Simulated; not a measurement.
# How the lattice of Y₂CO₂ takes up heat

A single layer of Y₂CO₂ with a hexagonal cell, 5.0 Å from its lowest to its highest nuclei; a = 3.492 Å in the plane. The phonons behind the curve were computed with PBEsol by linear response on a 6 × 6 × 1 mesh of wavevectors (a plane-wave cutoff of 420 eV and 12 × 12 × 1 k-points).

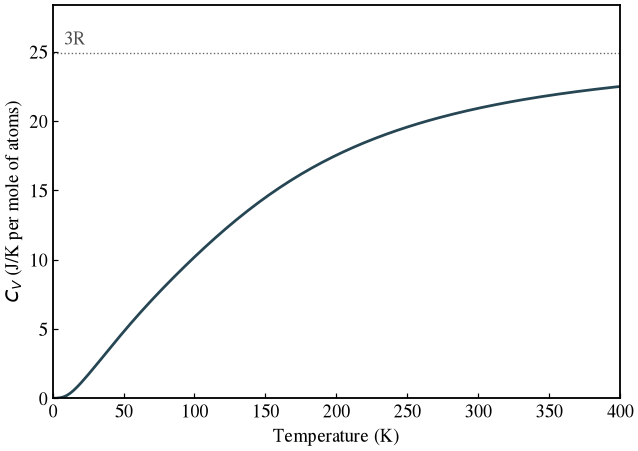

At 300 K the heat capacity is 20.9 J/K per mole of atoms, 84 % of the classical 3R = 24.9. Half of 3R is reached at 125 K and 90 % at 396 K. The highest phonon frequency is 537 cm⁻¹, which corresponds to 773 K: far below that temperature the stiffest modes are hardly excited. All of this is harmonic, at constant volume.

Cost of the run (DFPT phonons, PBEsol, Y2CO2, 5 atoms, k-mesh 12×12×1, cutoff 420 eV, q-mesh 6×6×1): 24 min of wall time on 4 threads of Arm Neoverse V2, shared host.
